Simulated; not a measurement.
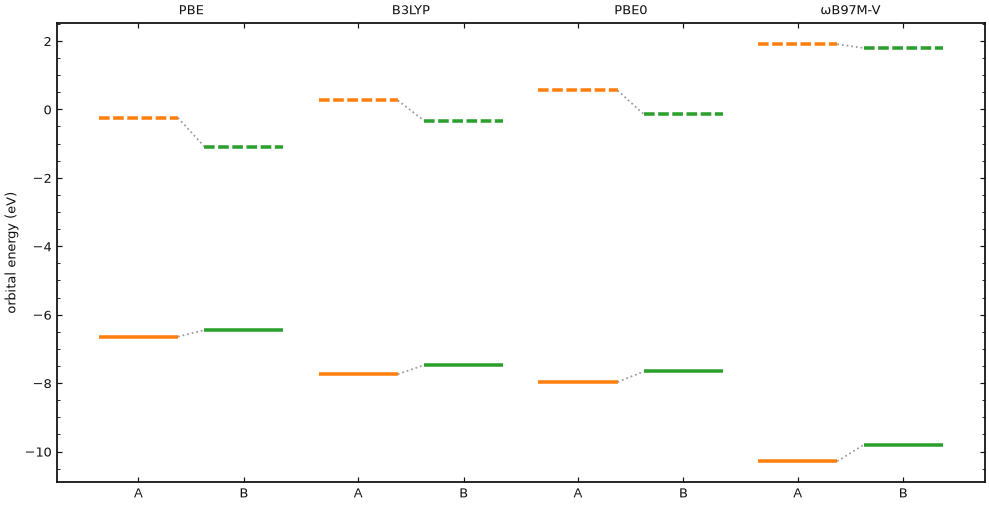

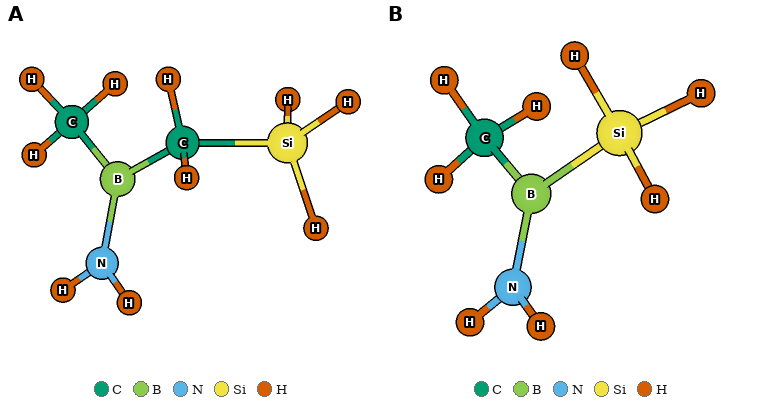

One change: A, C₂H₁₀BNSi (SMILES CB(N)C[SiH3]), becomes B, CH₈BNSi (SMILES CB(N)[SiH3]). CH₅Si (bound through C) on B is replaced by SiH₃. HOMO (solid) and LUMO (dashed) computed in def2-TZVPP at PBE0-D4/def2-TZVP geometries, both minima by their frequencies, gas phase. Empty levels above zero depend strongly on the basis.

### What does the change do to HOMO and LUMO?

PBE: the HOMO rises by 0.19 eV, the LUMO falls by 0.84 eV, and the separation goes from 6.39 to 5.36 eV. B3LYP: the HOMO rises by 0.26 eV, the LUMO falls by 0.59 eV, and the separation goes from 8.00 to 7.15 eV. PBE0: the HOMO rises by 0.31 eV, the LUMO falls by 0.70 eV, and the separation goes from 8.52 to 7.51 eV. ωB97M-V: the HOMO rises by 0.48 eV, the LUMO falls by 0.11 eV, and the separation goes from 12.19 to 11.60 eV.

### Do the functionals agree on the effect?

They agree on the direction for both levels; the HOMO shift lies between 0.19 and 0.48 eV and the LUMO shift between −0.84 and −0.11 eV, while the separations themselves differ by up to 6.2 eV between functionals.

Known limits of this run: one conformer of each flexible molecule.
